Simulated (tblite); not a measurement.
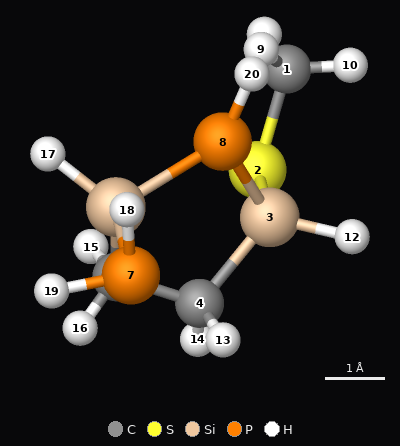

The input geometry (ball-and-stick view, seen at a tilt; atoms are numbered from 1 in the order of the input).

## Saddle-point search, with input and output: C$_{3}$H$_{12}$P$_{2}$SSi$_{2}$

C$_{3}$H$_{12}$P$_{2}$SSi$_{2}$, SMILES CS[Si@@H]1CC[Si@@H](P)P1, computed with GFN2-xTB saddle search (eigenvector following) and harmonic vibrations, gas phase (tblite 0.8.0).

**Input file**
```
{"job": {"xc": "GFN2-xTB", "basis": "xTB", "kind": "saddle"}, "charge": 0, "multiplicity": 1}
C      3.516853     0.909946     0.241473
S      2.810774    -0.427830    -0.762302
Si     1.085978    -0.923147     0.421272
C     -0.282368    -1.638868    -0.694587
C     -1.102973    -0.553028    -1.384795
Si    -1.786686     0.736939    -0.142966
P     -3.572999    -0.101880     0.938984
P     -0.008845     0.821041     1.151147
H      2.709487     1.545796     0.597966
H      4.068321     0.487423     1.075373
H      4.185207     1.472492    -0.401445
H      1.483985    -1.801190     1.519317
H     -0.936792    -2.240736    -0.062983
H      0.144742    -2.304667    -1.444917
H     -0.472049    -0.034610    -2.108177
H     -1.919346    -1.012305    -1.946579
H     -1.984531     2.045388    -0.784968
H     -3.784014     1.040409     1.690015
H     -4.483127     0.291500    -0.027541
H      0.328384     1.687329     2.125714
```

The first line tells a small driver script what to run in tblite; the rest is the geometry in Å.

Machine: 1 CPU thread, shared host.

Command:
```bash
OMP_NUM_THREADS=1 python <driver script> task.json out
```

**Output**
```
step      E/eV     max force
  0    -660.25255   0.0808
  1    -660.25461   0.1054
  2    -660.25482   0.0514
  3    -660.25425   0.1671
  4    -660.25517   0.0342
  5    -660.25507   0.0439
  6    -660.25537   0.0253
  7    -660.25539   0.0054
  8    -660.25540   0.0010
lowest wavenumbers (cm-1): -536.1 27.6 46.6 60.0 90.2 100.2
```

**Trajectory as extended XYZ (Å, eV, eV/Å), 5 of the 9 frames kept, from step=0 to step=8**
```
20
Properties=species:S:1:pos:R:3:forces:R:3 step=0 energy=-660.25255
C     3.5169    0.9099    0.2415   -0.0050   0.0020   0.0050
S     2.8108   -0.4278   -0.7623    0.0020   0.0010  -0.0160
Si    1.0860   -0.9231    0.4213   -0.0050  -0.0150  -0.0160
C    -0.2824   -1.6389   -0.6946   -0.0130  -0.0050  -0.0070
C    -1.1030   -0.5530   -1.3848   -0.0040   0.0130   0.0070
Si   -1.7867    0.7369   -0.1430   -0.0290   0.0010   0.0130
P    -3.5730   -0.1019    0.9390    0.0110   0.0070  -0.0070
P    -0.0088    0.8210    1.1511    0.0280   0.0450  -0.0610
H     2.7095    1.5458    0.5980   -0.0080   0.0040   0.0050
H     4.0683    0.4874    1.0754   -0.0120  -0.0060   0.0100
H     4.1852    1.4725   -0.4014    0.0010   0.0000   0.0040
H     1.4840   -1.8012    1.5193    0.0110  -0.0030  -0.0020
H    -0.9368   -2.2407   -0.0630   -0.0060  -0.0060   0.0010
H     0.1447   -2.3047   -1.4449    0.0120  -0.0160   0.0120
H    -0.4720   -0.0346   -2.1082    0.0030   0.0080   0.0070
H    -1.9193   -1.0123   -1.9466    0.0070  -0.0040   0.0160
H    -1.9845    2.0454   -0.7850    0.0120  -0.0120   0.0100
H    -3.7840    1.0404    1.6900    0.0000  -0.0050   0.0010
H    -4.4831    0.2915   -0.0275    0.0110   0.0030  -0.0010
H     0.3284    1.6873    2.1257   -0.0170  -0.0100   0.0190
20
Properties=species:S:1:pos:R:3:forces:R:3 step=2 energy=-660.25482
C     3.5300    0.8939    0.2884   -0.0190  -0.0360  -0.0230
S     2.8057   -0.3500   -0.8216    0.0180   0.0360   0.0320
Si    1.1008   -0.8879    0.3695   -0.0040  -0.0030   0.0000
C    -0.2814   -1.6400   -0.7026   -0.0040   0.0010   0.0020
C    -1.1304   -0.5766   -1.3933    0.0010  -0.0030  -0.0040
Si   -1.8038    0.7289   -0.1621    0.0010   0.0010   0.0010
P    -3.5735   -0.1041    0.9477   -0.0100   0.0140  -0.0020
P    -0.0124    0.8414    1.1093    0.0000   0.0060   0.0060
H     2.7397    1.5466    0.6508   -0.0310   0.0060   0.0010
H     4.0234    0.3982    1.1180    0.0010  -0.0140   0.0040
H     4.2486    1.4608   -0.2911    0.0330   0.0090  -0.0210
H     1.5441   -1.7499    1.4638   -0.0030   0.0000  -0.0010
H    -0.9137   -2.2358   -0.0427    0.0040   0.0050  -0.0060
H     0.1371   -2.3185   -1.4464    0.0000   0.0010   0.0020
H    -0.5227   -0.0634   -2.1403   -0.0040  -0.0050   0.0070
H    -1.9537   -1.0578   -1.9261    0.0100   0.0050   0.0050
H    -2.0127    2.0262   -0.8213    0.0000  -0.0020   0.0020
H    -3.7483    1.0234    1.7306    0.0020  -0.0110  -0.0090
H    -4.4983    0.3269    0.0112    0.0100  -0.0050   0.0090
H     0.3215    1.7376    2.0584   -0.0030  -0.0070  -0.0060
20
Properties=species:S:1:pos:R:3:forces:R:3 step=4 energy=-660.25517
C     3.5188    0.9012    0.2769    0.0260   0.0040   0.0020
S     2.8055   -0.3591   -0.8174    0.0040   0.0020  -0.0020
Si    1.1016   -0.8978    0.3754   -0.0010   0.0000   0.0000
C    -0.2821   -1.6423   -0.6998    0.0000  -0.0010   0.0010
C    -1.1239   -0.5729   -1.3895    0.0000   0.0000   0.0000
Si   -1.7964    0.7302   -0.1553    0.0000   0.0000   0.0010
P    -3.5726   -0.1012    0.9451   -0.0020   0.0020  -0.0010
P    -0.0083    0.8311    1.1212    0.0000   0.0020   0.0020
H     2.7230    1.5606    0.6172    0.0060   0.0020  -0.0010
H     4.0009    0.4182    1.1221   -0.0140   0.0110  -0.0190
H     4.2487    1.4564   -0.3039   -0.0220  -0.0190   0.0180
H     1.5431   -1.7642    1.4667    0.0000   0.0000   0.0000
H    -0.9187   -2.2361   -0.0426    0.0010   0.0010  -0.0010
H     0.1347   -2.3211   -1.4442    0.0000   0.0010   0.0010
H    -0.5110   -0.0595   -2.1318    0.0000   0.0000   0.0000
H    -1.9468   -1.0482   -1.9273    0.0000   0.0000   0.0000
H    -1.9985    2.0309   -0.8097    0.0000   0.0000   0.0010
H    -3.7551    1.0289    1.7213    0.0000  -0.0010  -0.0010
H    -4.4904    0.3243    0.0000    0.0020  -0.0010   0.0020
H     0.3273    1.7207    2.0755   -0.0010  -0.0020  -0.0020
20
Properties=species:S:1:pos:R:3:forces:R:3 step=6 energy=-660.25537
C     3.5332    0.8862    0.2873    0.0030  -0.0030   0.0030
S     2.8091   -0.3551   -0.8226    0.0080   0.0110   0.0130
Si    1.0991   -0.8799    0.3671   -0.0010  -0.0010   0.0000
C    -0.2832   -1.6313   -0.7048   -0.0010   0.0010   0.0000
C    -1.1313   -0.5666   -1.3939    0.0010  -0.0010  -0.0010
Si   -1.8082    0.7320   -0.1577    0.0000   0.0000   0.0000
P    -3.5628   -0.1217    0.9600    0.0010   0.0000   0.0000
P    -0.0099    0.8535    1.1030    0.0000   0.0010   0.0010
H     2.7533    1.5808    0.5934    0.0090  -0.0100  -0.0010
H     3.9643    0.3924    1.1534   -0.0110   0.0110  -0.0200
H     4.3046    1.4057   -0.2712   -0.0090  -0.0080   0.0070
H     1.5384   -1.7410    1.4639    0.0000   0.0010  -0.0010
H    -0.9158   -2.2272   -0.0456    0.0010   0.0010  -0.0010
H     0.1353   -2.3092   -1.4491    0.0000   0.0000   0.0000
H    -0.5223   -0.0499   -2.1371   -0.0010  -0.0020   0.0020
H    -1.9526   -1.0465   -1.9305    0.0020   0.0010   0.0010
H    -2.0306    2.0295   -0.8114    0.0000  -0.0010   0.0000
H    -3.7579    1.0091    1.7322    0.0000   0.0000   0.0000
H    -4.4948    0.2838    0.0202    0.0000   0.0000   0.0000
H     0.3321    1.7554    2.0434   -0.0010  -0.0010  -0.0010
20
Properties=species:S:1:pos:R:3:forces:R:3 step=8 energy=-660.25540
C     3.5293    0.8902    0.2841    0.0000   0.0000   0.0000
S     2.8084   -0.3559   -0.8213    0.0000   0.0000   0.0000
Si    1.0999   -0.8843    0.3691    0.0000   0.0000   0.0000
C    -0.2826   -1.6340   -0.7036    0.0000   0.0000   0.0000
C    -1.1293   -0.5681   -1.3926    0.0000   0.0000   0.0000
Si   -1.8053    0.7314   -0.1567    0.0000   0.0000   0.0000
P    -3.5656   -0.1167    0.9563    0.0000   0.0000   0.0000
P    -0.0096    0.8475    1.1081    0.0000   0.0000   0.0000
H     2.7465    1.5786    0.5952    0.0000   0.0000   0.0000
H     3.9689    0.3996    1.1469    0.0000   0.0000   0.0000
H     4.2934    1.4152   -0.2786    0.0010   0.0000   0.0000
H     1.5399   -1.7468    1.4643    0.0000   0.0000   0.0000
H    -0.9161   -2.2296   -0.0451    0.0000   0.0000   0.0000
H     0.1356   -2.3118   -1.4481    0.0000   0.0000   0.0000
H    -0.5195   -0.0521   -2.1354    0.0000   0.0000   0.0000
H    -1.9509   -1.0468   -1.9296    0.0000   0.0000   0.0000
H    -2.0225    2.0298   -0.8104    0.0000   0.0000   0.0000
H    -3.7573    1.0138    1.7297    0.0000   0.0000   0.0000
H    -4.4938    0.2942    0.0152    0.0000   0.0000   0.0000
H     0.3307    1.7459    2.0524    0.0000   0.0000   0.0000
```

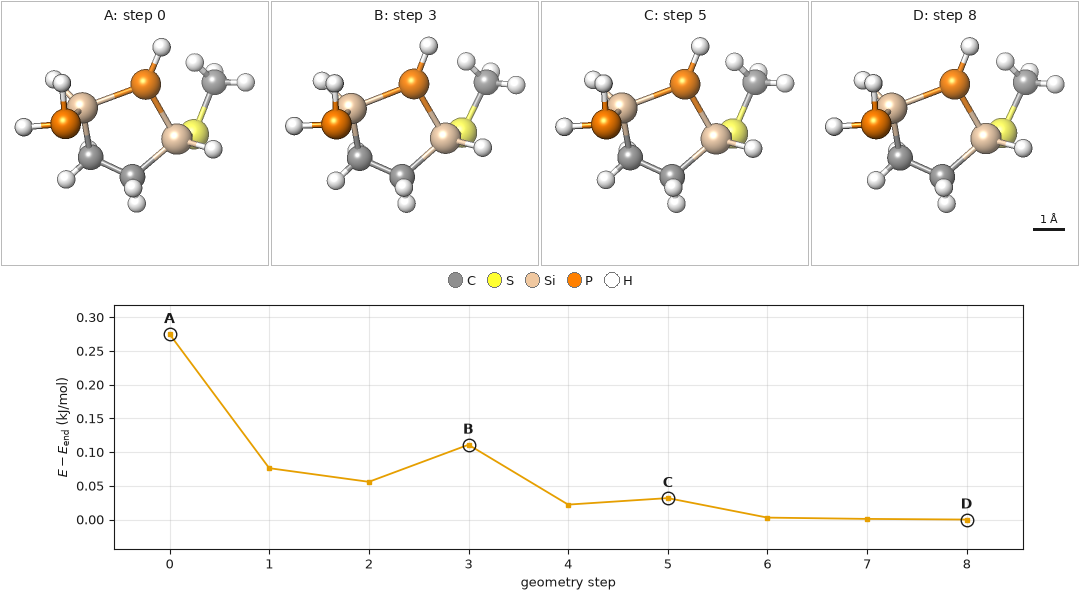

Frames of the saddle-point search (ball-and-stick view, seen at an oblique angle) above the curves, on which the letters mark them (steps are counted from 0).

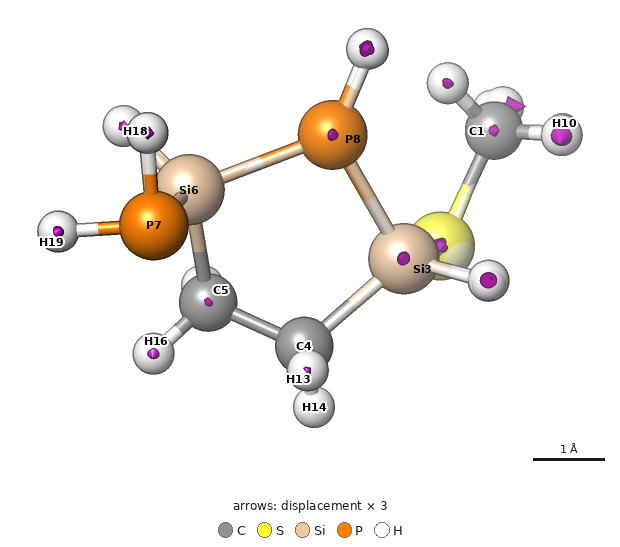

Start (faint) and end (solid) with the displacements as pink arrows, magnified 3 times (ball-and-stick view, seen at an oblique angle). The two geometries are laid on each other by the best rigid fit. Over 8 geometry steps the energy falls by 0.27 kJ/mol. The largest force component goes from 0.061 to 0.001 eV/Å. The atom that moves furthest after the best rigid fit is H11 (0.17 Å). Largest moves by element: H 0.17 Å, S 0.09 Å, Si 0.07 Å, P 0.05 Å, C 0.05 Å. (Atoms are counted from 1 in the order of the input.)

**Key numbers**

```tsv
quantity	value
outcome	converged
total energy	−660.2554 eV
point group	C1
wall time	17 s
peak memory	0.2 GiB
```

Hardware used: one thread of Arm Neoverse N1. The machine was shared with other jobs.
